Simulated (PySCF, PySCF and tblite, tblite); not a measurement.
**C2H6BF3Se: conformers and averaged spectra**

Aim: find the conformers of C2H6BF3Se (`C[Se+](C)[B-](F)(F)F`), weigh them, and average their properties.

Computed with tblite 0.8.0 (tight binding) and PySCF 2.14.0 (DFT, with response routines of our own); each step states its level. Atoms count from 0 throughout.

## Step 1: The molecule as given

13 atoms, charge 0, multiplicity 1; geometry from: UFF geometry.

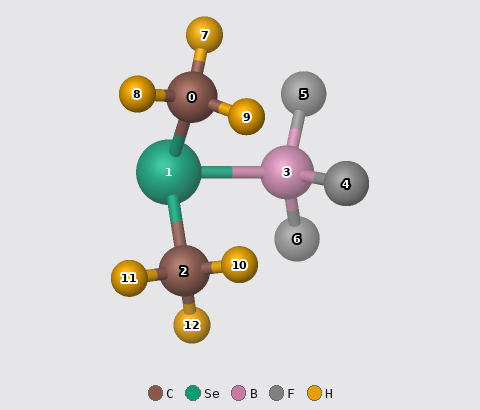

The starting geometry (carbon brown, selenium teal, boron pink, fluorine grey, hydrogen amber), atoms numbered.

## Step 2: GFN2-xTB relaxation, conformer 1

Job settings and geometry (Å):

```
{"job": {"xc": "GFN2-xTB", "basis": "xTB", "kind": "relax"}, "charge": 0, "multiplicity": 1}
C     -0.736000    -1.397100    -0.541200
Se     0.002100     0.330600    -1.091300
C      1.675300     0.038400    -0.086300
B     -0.894700     1.374400     0.412400
F     -0.733100     0.691800     1.707900
F     -2.316900     1.495100     0.124100
F     -0.302200     2.695800     0.498600
H     -1.828000    -1.394600    -0.744900
H     -0.257400    -2.203900    -1.128800
H     -0.585200    -1.593800     0.543000
H      1.471200    -0.370000     0.921100
H      2.300700    -0.674700    -0.648300
H      2.199800     1.008500     0.016000
```

Launch:

```sh
> OMP_NUM_THREADS=1 python ens_run.py task.json out
```

One launch serves the whole session.

Log:

```text
step      E/eV     max force
  0    -709.29391    3.796
  1    -709.72922    2.454
  2    -709.95383    1.097
  3    -709.98442    0.475
  4    -709.99427    0.398
  5    -710.00911    0.159
  6    -710.01216    0.159
  7    -710.01784    0.159
  8    -710.02223    0.195
  9    -710.02660    0.151
 10    -710.02911    0.162
 11    -710.03029    0.107
 12    -710.03082    0.052
 13    -710.03120    0.047
 14    -710.03168    0.070
 15    -710.03238    0.090
 16    -710.03328    0.087
 17    -710.03420    0.079
 18    -710.03508    0.085
 19    -710.03603    0.105
 20    -710.03704    0.098
 21    -710.03783    0.066
 22    -710.03821    0.045
 23    -710.03837    0.034
 24    -710.03837    0.034
 25    -710.03845    0.032
 26    -710.03904    0.052
 27    -710.03919    0.056
 28    -710.03975    0.052
 29    -710.04003    0.047
 30    -710.04036    0.056
 31    -710.04069    0.061
 32    -710.04106    0.052
 33    -710.04134    0.054
 34    -710.04160    0.063
 35    -710.04198    0.087
 36    -710.04259    0.103
 37    -710.04331    0.085
 38    -710.04390    0.042
 39    -710.04424    0.039
 40    -710.04446    0.042
 41    -710.04474    0.044
 42    -710.04503    0.043
 43    -710.04527    0.060
 44    -710.04552    0.064
 45    -710.04588    0.079
 46    -710.04639    0.088
 47    -710.04698    0.065
 48    -710.04746    0.064
 49    -710.04783    0.063
 50    -710.04821    0.055
 51    -710.04869    0.062
 52    -710.04921    0.049
 53    -710.04916    0.049
 54    -710.04966    0.035
 55    -710.04977    0.028
 56    -710.04990    0.017
 57    -710.04992    0.014
 58    -710.04996    0.008
 59    -710.04996    0.004
```

Gain 0.756 eV; displacement 0.21 Å root mean square.

## Step 3: Shieldings, conformer 1: B3LYP/pcSseg-1 in chloroform

Job settings and geometry (Å):

```
{"job": {"xc": "B3LYP", "basis": "pcSseg-1", "solvent": "chloroform", "kind": "nmr", "pop": true}, "charge": 0, "multiplicity": 1}
C     -0.764851    -1.440406    -0.588606
Se     0.035025     0.275699    -1.065275
C      1.728126     0.045446    -0.120454
B     -1.003034     1.482959     0.631006
F     -0.720104     0.681304     1.670381
F     -2.278922     1.491847     0.241865
F     -0.346669     2.643940     0.604451
H     -1.753865    -1.476372    -1.038582
H     -0.145268    -2.243694    -0.980346
H     -0.846073    -1.503699     0.493841
H      1.526426    -0.090926     0.939281
H      2.252128    -0.814617    -0.530772
H      2.312692     0.949004    -0.274519
```

Log:

```text
coarse grid: 53608 points
cycle   1  E = -2805.5853524537  dE = -4.321e-01  |g| = 1.134e+00  |ddm| = 3.214e+00
cycle   2  E = -2805.4544895463  dE =  1.309e-01  |g| = 1.399e+00  |ddm| = 1.190e+00
cycle   3  E = -2805.7140227390  dE = -2.595e-01  |g| = 1.405e-01  |ddm| = 8.032e-01
cycle   4  E = -2805.7170325363  dE = -3.010e-03  |g| = 2.562e-02  |ddm| = 9.699e-02
cycle   5  E = -2805.7170882741  dE = -5.574e-05  |g| = 5.097e-03  |ddm| = 1.145e-02
cycle   6  E = -2805.7170917721  dE = -3.498e-06  |g| = 1.795e-03  |ddm| = 6.643e-03
final grid: 113744 points
cycle   7  E = -2805.7170470537  dE =  5.029e-07  |g| = 2.701e-03  |ddm| = 4.033e-03
cycle   8  E = -2805.7170455944  dE =  1.459e-06  |g| = 4.027e-03  |ddm| = 4.897e-03
cycle   9  E = -2805.7170484289  dE = -2.835e-06  |g| = 1.236e-04  |ddm| = 2.677e-03
cycle  10  E = -2805.7170484329  dE = -4.003e-09  |g| = 5.043e-05  |ddm| = 1.825e-04
cycle  11  E = -2805.7170484332  dE = -2.838e-10  |g| = 3.436e-06  |ddm| = 2.548e-05
converged SCF energy = -2805.7170484332

GIAO shielding tensors (ppm)
atom      isotropic    diamagn.    paramagn.     s11        s22        s33       span
  0 C      160.451     249.291     -88.840    142.594    151.617    187.141     44.546
  1 Se    1649.579    3003.581   -1354.002   1436.442   1598.244   1914.050    477.608
  2 C      160.454     249.292     -88.837    142.665    151.536    187.162     44.497
  3 B       95.008     188.911     -93.903     86.709     96.711    101.603     14.893
  4 F      323.779     472.823    -149.044    261.603    340.894    368.842    107.239
  5 F      309.677     469.568    -159.890    238.547    324.374    366.110    127.563
  6 F      309.692     469.572    -159.880    238.578    324.379    366.117    127.539
  7 H       29.661      29.688      -0.027     24.356     26.096     38.529     14.173
  8 H       29.634      29.983      -0.349     23.924     26.705     38.274     14.350
  9 H       29.324      31.384      -2.060     23.464     28.791     35.716     12.252
 10 H       29.324      31.381      -2.057     23.467     28.787     35.717     12.250
 11 H       29.634      29.981      -0.347     23.926     26.702     38.275     14.348
 12 H       29.662      29.693      -0.031     24.353     26.100     38.533     14.179
```

It took 26 s on 1 thread of Arm Neoverse V2, shared host; peak memory 1 GiB.

This run: HOMO -7.36 eV, LUMO -0.16 eV; dipole 5.40 D.

Orbitals, density, ELF and potential are computed afterwards from the orbital file.

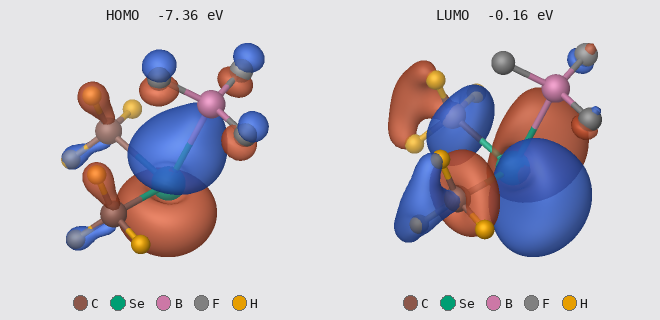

Frontier orbitals at B3LYP/pcSseg-1; each surface holds 70 % of the orbital's density, blue and red mark the sign.

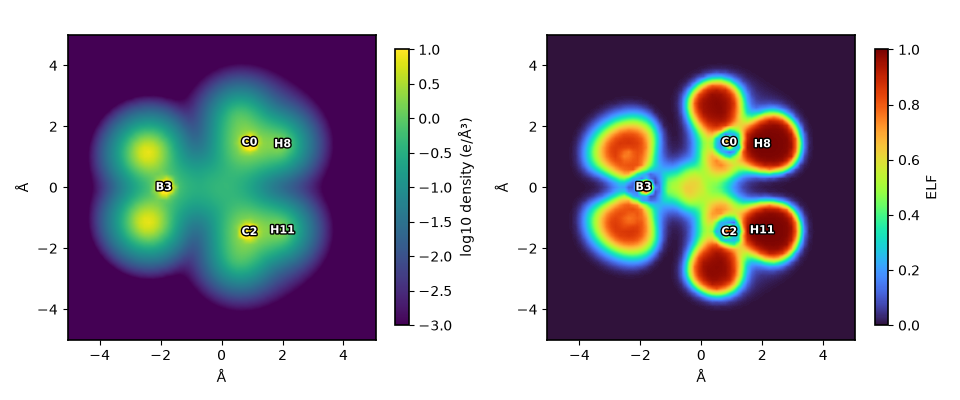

Density (left) and ELF (right) in a plane through or near 5 of the atoms.

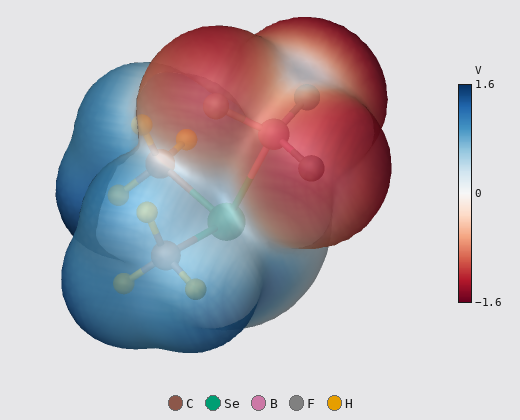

Electrostatic potential on the surface of density 0.002 e/bohr³; red is low, blue high. It runs from -1.39 V near F6 to 1.60 V near H8.

## Step 4: Couplings, conformer 1: B3LYP/6-31G*+pcJ-1

The job, as its differences from that of step 3:

```diff
@@ -1,2 +1,2 @@
-{"job": {"xc": "B3LYP", "basis": "pcSseg-1", "solvent": "chloroform", "kind": "nmr", "pop": true}, "charge": 0, "multiplicity": 1}
+{"job": {"xc": "B3LYP", "basis": {"default": "6-31G*", "H": "pcJ-1", "F": "pcJ-1", "B": "pcJ-1"}, "nuclei": ["H", "F", "P", "Si", "B"], "kind": "j"}, "charge": 0, "multiplicity": 1}
 C     -0.764851    -1.440406    -0.588606
```

Log:

```text
coarse grid: 53608 points
cycle   1  E = -2805.5831297072  dE = -3.298e-01  |g| = 8.745e-01  |ddm| = 3.059e+00
cycle   2  E = -2805.4637393417  dE =  1.194e-01  |g| = 1.292e+00  |ddm| = 1.100e+00
cycle   3  E = -2805.6991679036  dE = -2.354e-01  |g| = 3.931e-02  |ddm| = 6.531e-01
cycle   4  E = -2805.6995460919  dE = -3.782e-04  |g| = 1.830e-02  |ddm| = 8.118e-02
cycle   5  E = -2805.6996371515  dE = -9.106e-05  |g| = 5.142e-03  |ddm| = 2.819e-02
cycle   6  E = -2805.6996403042  dE = -3.153e-06  |g| = 1.329e-03  |ddm| = 3.501e-03
final grid: 113744 points
cycle   7  E = -2805.6995989973  dE =  1.331e-07  |g| = 1.959e-03  |ddm| = 2.721e-03
cycle   8  E = -2805.6995982854  dE =  7.120e-07  |g| = 2.997e-03  |ddm| = 2.524e-03
cycle   9  E = -2805.6995995550  dE = -1.270e-06  |g| = 9.170e-05  |ddm| = 1.449e-03
cycle  10  E = -2805.6995995569  dE = -1.908e-09  |g| = 1.910e-05  |ddm| = 1.077e-04
cycle  11  E = -2805.6995995570  dE = -9.186e-11  |g| = 5.274e-06  |ddm| = 2.137e-05
converged SCF energy = -2805.6995995570

Indirect spin-spin couplings (Hz)
  i      j    bonds     total        FC       PSO       DSO        SD
  3 B    4 F    1    -72.565   -40.159   -34.580     1.833     0.341
  3 B    5 F    1    -70.379   -37.082   -35.325     1.769     0.259
  3 B    6 F    1    -70.354   -37.057   -35.325     1.770     0.258
  3 B    7 H    3     -0.003     0.049    -0.153     0.116    -0.015
  3 B    8 H    3      1.370     1.697     0.115    -0.429    -0.012
  3 B    9 H    3      1.199     1.043    -0.330     0.490    -0.004
  3 B   10 H    3      1.197     1.042    -0.330     0.489    -0.004
  3 B   11 H    3      1.371     1.698     0.115    -0.430    -0.012
  3 B   12 H    3     -0.002     0.049    -0.154     0.117    -0.015
  4 F    5 F    2    -94.408    17.935  -115.384    -0.049     3.090
  4 F    6 F    2    -94.536    17.809  -115.380    -0.049     3.084
  4 F    7 H    4      0.179     0.181     0.269    -0.178    -0.093
  4 F    8 H    4     -0.542    -0.270     0.536    -0.739    -0.069
  4 F    9 H    4      2.181     0.918    -1.035     2.494    -0.196
  4 F   10 H    4      2.170     0.909    -1.035     2.492    -0.196
  4 F   11 H    4     -0.545    -0.272     0.536    -0.740    -0.069
  4 F   12 H    4      0.179     0.180     0.268    -0.176    -0.093
  5 F    6 F    2    -87.127    15.050  -104.436    -0.204     2.463
  5 F    7 H    4      0.733     0.258    -0.378     0.918    -0.064
  5 F    8 H    4     -1.261    -0.708     0.811    -1.253    -0.111
  5 F    9 H    4      1.100     0.762    -0.112     0.500    -0.050
  5 F   10 H    4      0.186     0.518     0.680    -0.963    -0.048
  5 F   11 H    4      5.118     5.834     1.001    -1.749     0.032
  5 F   12 H    4     -1.133    -0.420     0.780    -1.332    -0.161
  6 F    7 H    4     -1.134    -0.421     0.781    -1.333    -0.161
  6 F    8 H    4      5.112     5.829     1.001    -1.750     0.032
  6 F    9 H    4      0.190     0.521     0.680    -0.963    -0.048
  6 F   10 H    4      1.093     0.756    -0.110     0.498    -0.050
  6 F   11 H    4     -1.266    -0.714     0.811    -1.252    -0.111
  6 F   12 H    4      0.730     0.252    -0.379     0.920    -0.064
  7 H    8 H    2    -13.273   -13.518     2.103    -1.858         -
  7 H    9 H    2    -13.392   -13.673     1.861    -1.580         -
  7 H   10 H    4     -1.310    -0.515     0.753    -1.548         -
  7 H   11 H    4     -1.244    -0.437     0.765    -1.572         -
  7 H   12 H    4      1.112     2.599     1.075    -2.562         -
  8 H    9 H    2    -10.032   -10.258     1.971    -1.745         -
  8 H   11 H    4      0.823     0.025    -0.830     1.628         -
  8 H   12 H    4     -1.246    -0.439     0.765    -1.572         -
  9 H   10 H    4      1.009     0.152    -1.104     1.960         -
  9 H   12 H    4     -1.313    -0.518     0.753    -1.548         -
 10 H   11 H    2    -10.038   -10.264     1.971    -1.745         -
 10 H   12 H    2    -13.404   -13.686     1.861    -1.580         -
 11 H   12 H    2    -13.279   -13.524     2.103    -1.858         -
```

It took 59 s on 1 thread of Arm Neoverse V2, shared host; peak memory 1 GiB.

This run: HOMO -7.45 eV, LUMO -0.39 eV; dipole 4.74 D.

## Step 5: Averages: properties at B3LYP/pcSseg-1 in chloroform

Job settings and geometry (Å):

```
{"job": {"study": "conf", "smiles": "C[Se+](C)[B-](F)(F)F", "search": {"seed": 5974, "n_embed": 60, "ff_keep": 14, "window": 3.0, "nmax": 7, "temps": [180, 230, 298.15, 330, 400], "t_ref": 298.15, "order": 0.002}, "level": {"nmr": {"xc": "B3LYP", "basis": "pcSseg-1", "solvent": "chloroform"}, "j": {"xc": "B3LYP", "basis": {"default": "6-31G*", "H": "pcJ-1", "F": "pcJ-1", "B": "pcJ-1"}, "nuclei": ["H", "F", "P", "Si", "B"]}}, "kind": "conf"}, "charge": 0, "multiplicity": 1}
C     -0.764851    -1.440406    -0.588606
Se     0.035025     0.275699    -1.065275
C      1.728126     0.045446    -0.120454
B     -1.003034     1.482959     0.631006
F     -0.720104     0.681304     1.670381
F     -2.278922     1.491847     0.241865
F     -0.346669     2.643940     0.604451
H     -1.753865    -1.476372    -1.038582
H     -0.145268    -2.243694    -0.980346
H     -0.846073    -1.503699     0.493841
H      1.526426    -0.090926     0.939281
H      2.252128    -0.814617    -0.530772
H      2.312692     0.949004    -0.274519
```

Log:

```text
conformer  sym    E(xTB)   E(DFT)   G(298.15 K)  weight  dipole/D
    1     Cs      0.000    0.000    0.000   1.0000    5.395

mean shielding (ppm) by class
class atoms           180 K      230 K   298.15 K      330 K      400 K
  0 C  0,2          160.452    160.452    160.452    160.452    160.452
  1 Se 1           1649.579   1649.579   1649.579   1649.579   1649.579
  2 B  3             95.008     95.008     95.008     95.008     95.008
  3 F  4,5,6        314.383    314.383    314.383    314.383    314.383
  4 H  7,8,9          29.54      29.54      29.54      29.54      29.54
```

The search (ETKDG and KDG, UFF, GFN2-xTB) embedded 60 structures, kept 1 distinct ones after the force field and 1 after xTB; 1 was carried on (window 3.0 kcal/mol at the search's own energies). Energies: B3LYP/pcSseg-1 in chloroform with D3(BJ).

The conformers at 298 K:

| no. | group | mirror pair | ΔE xTB | ΔE DFT | ΔG | weight (%) | μ (D) | A, B, C (GHz) |
| --- | --- | --- | --- | --- | --- | --- | --- | --- |
| 1 | Cs | no | 0.00 | 0.00 | 0.00 | 100.0 | 5.39 | 2.47, 1.32, 1.20 |

Energies in kcal/mol. ΔG holds xTB vibrations and rotation, symmetry numbers and mirror pairs.

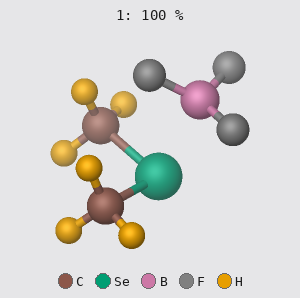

The one conformer.

Shifts against references run at the same level (¹H TMS 31.81, ¹³C TMS 182.6 ppm of shielding), by class of atoms, at 298 K:

| atoms | environment | average |
| --- | --- | --- |
| C0, C2 | methyl carbon bonded to Se | 22.1 |
| H7, H8, H9 and 3 more | hydrogen on a methyl carbon bonded to Se | 2.27 |
| Se1 | selenium bonded to 2 C, B | 1650 (σ) |
| B3 | boron bonded to 3 F, Se | 95.0 (σ) |
| F4, F5, F6 | fluorine bonded to B | 314.4 (σ) |

Couplings (Hz, B3LYP/6-31G*+pcJ-1; one pair named for each class), from conformers that hold 100 % of the weight:

| pair | bonds | average |
| --- | --- | --- |
| B3–F4 | 1 | -71.1 |
| F4–F5 | 2 | -92.0 |
| H7–H8 | 2 | -12.2 |
| B3–H7 | 3 | 0.9 |
| F4–H7 | 4 | 0.7 |

## Step 6: Shieldings, conformer 1: LDA/pcSseg-1 in chloroform

Job settings and geometry (Å):

```
{"job": {"xc": "LDA", "basis": "pcSseg-1", "solvent": "chloroform", "kind": "nmr", "pop": false}, "charge": 0, "multiplicity": 1}
C     -0.777545    -1.417141    -0.571904
Se     0.039150     0.275677    -1.087339
C      1.709264     0.065687    -0.105083
B     -0.951394     1.417417     0.563599
F     -0.686828     0.631941     1.647766
F     -2.256667     1.454418     0.205583
F     -0.314204     2.612088     0.570315
H     -1.788316    -1.412600    -0.964577
H     -0.222633    -2.245502    -0.997666
H     -0.810142    -1.507848     0.508738
H      1.509244    -0.124739     0.944098
H      2.291157    -0.746546    -0.525847
H      2.254526     0.997634    -0.205412
```

Log:

```text
coarse grid: 53608 points
cycle   1  E = -2799.2059690293  dE = -4.850e-01  |g| = 1.283e+00  |ddm| = 3.306e+00
cycle   2  E = -2798.8569982499  dE =  3.490e-01  |g| = 1.859e+00  |ddm| = 1.639e+00
cycle   3  E = -2799.3483318209  dE = -4.913e-01  |g| = 2.891e-01  |ddm| = 1.311e+00
cycle   4  E = -2799.3634115338  dE = -1.508e-02  |g| = 5.090e-02  |ddm| = 2.475e-01
cycle   5  E = -2799.3637132690  dE = -3.017e-04  |g| = 1.475e-02  |ddm| = 3.248e-02
cycle   6  E = -2799.3637518306  dE = -3.856e-05  |g| = 4.352e-03  |ddm| = 1.435e-02
cycle   7  E = -2799.3637552484  dE = -3.418e-06  |g| = 1.154e-03  |ddm| = 3.439e-03
final grid: 113744 points
cycle   8  E = -2799.3636952174  dE =  2.579e-07  |g| = 1.822e-03  |ddm| = 3.258e-03
cycle   9  E = -2799.3636940701  dE =  1.147e-06  |g| = 3.175e-03  |ddm| = 4.203e-03
cycle  10  E = -2799.3636959234  dE = -1.853e-06  |g| = 3.421e-04  |ddm| = 2.350e-03
cycle  11  E = -2799.3636959480  dE = -2.467e-08  |g| = 4.288e-05  |ddm| = 2.914e-04
cycle  12  E = -2799.3636959483  dE = -2.501e-10  |g| = 7.167e-06  |ddm| = 3.128e-05
converged SCF energy = -2799.3636959483

GIAO shielding tensors (ppm)
atom      isotropic    diamagn.    paramagn.     s11        s22        s33       span
  0 C      160.983     251.330     -90.347    140.935    148.867    193.147     52.212
  1 Se    1629.123    3002.454   -1373.331   1406.856   1621.604   1858.907    452.051
  2 C      160.993     251.340     -90.347    140.941    148.888    193.150     52.209
  3 B       90.617     190.150     -99.532     82.734     92.323     96.795     14.062
  4 F      308.097     472.389    -164.292    254.643    319.994    349.654     95.011
  5 F      296.104     469.117    -173.013    238.908    301.995    347.410    108.502
  6 F      296.110     469.120    -173.010    238.915    302.001    347.414    108.498
  7 H       29.130      29.297      -0.167     23.660     25.492     38.238     14.577
  8 H       29.078      29.465      -0.387     23.340     25.955     37.940     14.600
  9 H       28.885      30.967      -2.083     23.124     28.299     35.231     12.107
 10 H       28.883      30.970      -2.087     23.122     28.297     35.230     12.108
 11 H       29.079      29.469      -0.390     23.339     25.956     37.941     14.601
 12 H       29.130      29.298      -0.168     23.662     25.492     38.236     14.575
```

It took 9.8 s on 1 thread of Arm Neoverse V2, shared host; peak memory 0.91 GiB.

This run: HOMO -6.83 eV, LUMO -1.22 eV; dipole 6.03 D.

## Step 7: Single-point energy, conformer 1: TPSS/cc-pVDZ in chloroform

The job, as its differences from that of step 6:

```diff
@@ -1,2 +1,2 @@
-{"job": {"xc": "LDA", "basis": "pcSseg-1", "solvent": "chloroform", "kind": "nmr", "pop": false}, "charge": 0, "multiplicity": 1}
+{"job": {"xc": "TPSS", "basis": "cc-pVDZ", "solvent": "chloroform", "kind": "sp"}, "charge": 0, "multiplicity": 1}
 C     -0.777545    -1.417141    -0.571904
```

Log:

```text
coarse grid: 53608 points
cycle   1  E = -2805.7602039925  dE = -3.087e-01  |g| = 9.126e-01  |ddm| = 6.785e+00
cycle   2  E = -2805.4850782918  dE =  2.751e-01  |g| = 1.556e+00  |ddm| = 3.077e+00
cycle   3  E = -2805.9034330519  dE = -4.184e-01  |g| = 6.804e-02  |ddm| = 2.009e+00
cycle   4  E = -2805.9045188003  dE = -1.086e-03  |g| = 2.849e-02  |ddm| = 2.175e-01
cycle   5  E = -2805.9046921874  dE = -1.734e-04  |g| = 1.085e-02  |ddm| = 6.095e-02
cycle   6  E = -2805.9047254651  dE = -3.328e-05  |g| = 1.867e-03  |ddm| = 2.262e-02
cycle   7  E = -2805.9047261936  dE = -7.286e-07  |g| = 4.227e-04  |ddm| = 3.452e-03
final grid: 113744 points
cycle   8  E = -2805.9046885243  dE = -2.371e-07  |g| = 4.857e-04  |ddm| = 4.009e-03
cycle   9  E = -2805.9046884692  dE =  5.511e-08  |g| = 7.587e-04  |ddm| = 1.626e-03
cycle  10  E = -2805.9046885740  dE = -1.048e-07  |g| = 8.635e-05  |ddm| = 9.892e-04
cycle  11  E = -2805.9046885756  dE = -1.578e-09  |g| = 1.557e-05  |ddm| = 1.320e-04
cycle  12  E = -2805.9046885757  dE = -3.411e-11  |g| = 5.771e-06  |ddm| = 3.518e-05
converged SCF energy = -2805.9046885757
```

Run time: 11 s. Hardware: 1 thread of Arm Neoverse V2, shared host; peak memory 0.69 GiB.

Key values: HOMO -6.53 eV, LUMO -0.63 eV; dipole 5.64 D.

## Step 8: Averages: properties at LDA/pcSseg-1 in chloroform

Job settings and geometry (Å):

```
{"job": {"study": "conf", "smiles": "C[Se+](C)[B-](F)(F)F", "search": {"seed": 5974, "n_embed": 60, "ff_keep": 14, "window": 3.0, "nmax": 7, "temps": [180, 230, 298.15, 330, 400], "t_ref": 298.15, "order": 0.002}, "level": {"nmr": {"xc": "LDA", "basis": "pcSseg-1", "solvent": "chloroform"}, "sp": {"xc": "TPSS", "basis": "cc-pVDZ", "solvent": "chloroform"}, "alter": {"geometry": "GFN1-xTB"}, "change": "LDA/pcSseg-1; solvent chloroform; energies TPSS/cc-pVDZ; GFN1-xTB geometries", "top": 4}, "kind": "conf"}, "charge": 0, "multiplicity": 1}
C     -0.777545    -1.417141    -0.571904
Se     0.039150     0.275677    -1.087339
C      1.709264     0.065687    -0.105083
B     -0.951394     1.417417     0.563599
F     -0.686828     0.631941     1.647766
F     -2.256667     1.454418     0.205583
F     -0.314204     2.612088     0.570315
H     -1.788316    -1.412600    -0.964577
H     -0.222633    -2.245502    -0.997666
H     -0.810142    -1.507848     0.508738
H      1.509244    -0.124739     0.944098
H      2.291157    -0.746546    -0.525847
H      2.254526     0.997634    -0.205412
```

Log:

```text
conformer  sym    E(xTB)   E(DFT)   G(298.15 K)  weight  dipole/D
    1     Cs      0.000    0.000    0.000   1.0000    5.639

mean shielding (ppm) by class
class atoms           180 K      230 K   298.15 K      330 K      400 K
  0 C  0,2          160.988    160.988    160.988    160.988    160.988
  1 Se 1           1629.123   1629.123   1629.123   1629.123   1629.123
  2 B  3             90.617     90.617     90.617     90.617     90.617
  3 F  4,5,6        300.104    300.104    300.104    300.104    300.104
  4 H  7,8,9         29.031     29.031     29.031     29.031     29.031
```

Against the first level, at 298 K (shieldings, ppm; largest changes first):

| atoms | B3LYP/pcSseg-1 in chloroform | LDA/pcSseg-1 in chloroform | change |
| --- | --- | --- | --- |
| Se1 | 1650 | 1629 | -20 |
| F4, F5, F6 | 314.4 | 300.1 | -14.3 |
| B3 | 95.0 | 90.6 | -4.4 |
| C0, C2 | 160.5 | 161.0 | +0.5 |
| H7, H8, H9 and 3 more | 29.54 | 29.03 | -0.51 |

Weights: from B3LYP/pcSseg-1 in chloroform energies 1: 100 %; from TPSS/cc-pVDZ in chloroform energies 1: 100 % (with a dispersion term where the level has one and the same thermal terms, so they don't follow from the SCF energies alone).

## Step 9: Outcome

| quantity | value |
| --- | --- |
| conformers | 1; the first in weight is no. 1 (Cs), 100 % at 298 K |
| root-mean-square dipole | 5.39 D |
| averaged ¹³C shifts (B3LYP/pcSseg-1 in chloroform) | 22.1 ppm |
| averaged ¹H shifts (B3LYP/pcSseg-1 in chloroform) | 2.27 ppm |

The search found one conformer in the window, so the averages are its own values. Spin-orbit coupling is left out, which matters at and beside the heavy atoms. Between B3LYP/pcSseg-1 in chloroform and LDA/pcSseg-1 in chloroform, Se1 changes most, by 20 ppm of raw shielding (the geometries differ too).
